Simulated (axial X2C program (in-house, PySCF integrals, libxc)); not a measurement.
## BhCl⁺: relativistic diatomic calculation

System: BhCl⁺, single determinant with M_S = 5/2 and |Λ| = 0.
Method: TPSSh, spin-free X2C-1e, Bh dyall-v2z, Cl dyall-v2z (cores contracted) (axial X2C program (in-house, PySCF integrals, libxc)).

## The input
```
{"zs": [107, 17], "q": 1, "bas": ["dyall-v2z", "dyall-v2z"], "levels": ["PBE0", "HF", "r2SCAN", "TPSSh"], "cc": false, "r0": 1.68, "npts": 10, "nst": 2, "ntry": 6}
```

The line is the task of a batch: nuclear charges, charge, bases, the levels to run, a first guess of the distance and further settings. This report covers TPSSh without spin-orbit coupling. The log is that of the reference distance 2.226 Å.

Hardware: 1 thread of Arm Neoverse N1, 98 GiB of memory available, shared host.

The run was one of a batch that the task file lists, launched with:
```bash
python <driver script> task.json out
```

## Log
```
spin-free X2C-1e  TPSSh
basis functions 194  fitting functions 1074  grid points 5080
iter        total energy     max residual
   1     -42024.602046531     4.22e-01
   2     -42024.603358277     6.27e-03
   3     -42024.603465953     7.43e-02
   4     -42024.603588261     2.14e-03
   5     -42024.603592732     4.30e-03
   6     -42024.603593264     3.16e-04
   7     -42024.603593313     5.47e-04
   8     -42024.603593329     2.68e-05
   9     -42024.603593330     3.37e-05
  10     -42024.603593330     4.35e-06
converged
one-electron -57522.78826849  Coulomb 15745.42768729  exact exchange -66.80524764  xc functional -612.86065158  nuclear repulsion 432.42288709
```

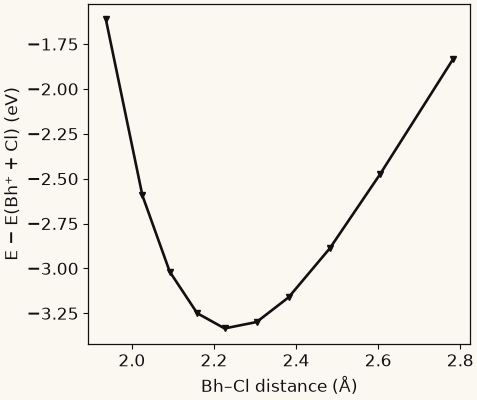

*Energy at 10 bond lengths, for one set of occupations held fixed; the line joins the points.*

A polynomial of degree 6 through 9 points gives rₑ = 2.242 Å, ωₑ = 442.9 cm⁻¹, ωₑxₑ = 1.3 cm⁻¹ and Bₑ = 0.1083 cm⁻¹. The minimum lies 3.34 eV below Bh⁺ + Cl, each computed as one determinant at the same level.

## Outcome

```
                    quantity                 value
                     outcome             converged
              bond length rₑ               2.242 Å
                          ωₑ            442.9 cm⁻¹
       energy at the minimum  −42024.60370 hartree
   depth below the fragments               3.34 eV
largest ⟨S²⟩ along the curve                  8.82
                   wall time                  19 s
                 peak memory               0.4 GiB
```

## What is odd here

One thing in this input was made odd on purpose: far start. The program ran to the end. Its numbers are those of the input as typed; this run alone doesn't show how far the oddity moves them.
